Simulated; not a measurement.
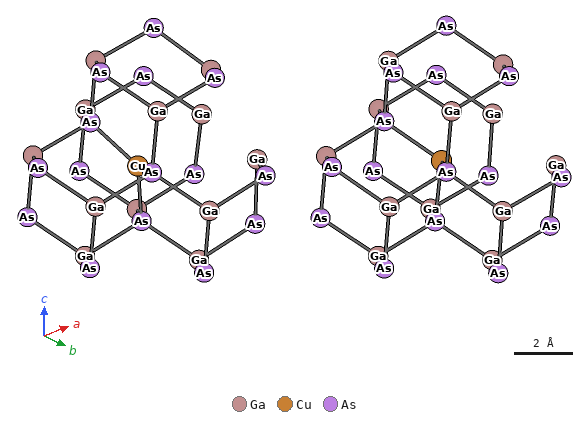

Two geometries of a defect cell of composition Ga$_{31}$CuAs$_{31}$ (cell charge +1), drawn at one scale. One is the start of a relaxation, the other its converged end. A ball-and-stick model of the atoms within 5.0 Å of the atom that moves most (axes of the cell of the calculation (origin shifted)), seen from a free direction.

All numbers below come from DFT, PBEsol, PAW, plane waves. Set-up: plane-wave cutoff 420 eV; k-point mesh 1 × 1 × 1; mesh shifted by (0.25, 0.25, 0.25); collinear spin; atoms relaxed in a fixed cell; force threshold 0.03 eV/Å; at most 80 steps.

Question: Which geometry has the lower energy?

Answer: The left one is the relaxed one. The Cu atom moves most: 0.41 Å along [−1 −1 −1]. Largest moves by element: Cu 0.41 Å, Ga 0.28 Å, As 0.12 Å. The lattice vectors keep their values. Some distances before and after: As–Cu 2.468 → 2.314 Å, As–Cu 2.446 → 2.314 Å, As–Ga 2.385 → 2.495 Å, As–Ga 2.415 → 2.497 Å. Among the angles between lasting bonds that change: As–Cu–As 108.6° → 116.8°, Ga–As–Cu 109.5° → 101.4°, Ga–As–Cu 109.2° → 101.4°. The energy falls by 0.731 eV per cell of the calculation in 5 geometry steps. Largest force component: 0.73 eV/Å at the start, 0.0039 eV/Å at the end. Cost: 8.7 s on 1 × NVIDIA GB200 with 8 threads of Arm Neoverse-V2, peak memory 2.2 GiB.

Limits of the set-up: the cell is charged, on a uniform background, and energies carry no finite-size correction.
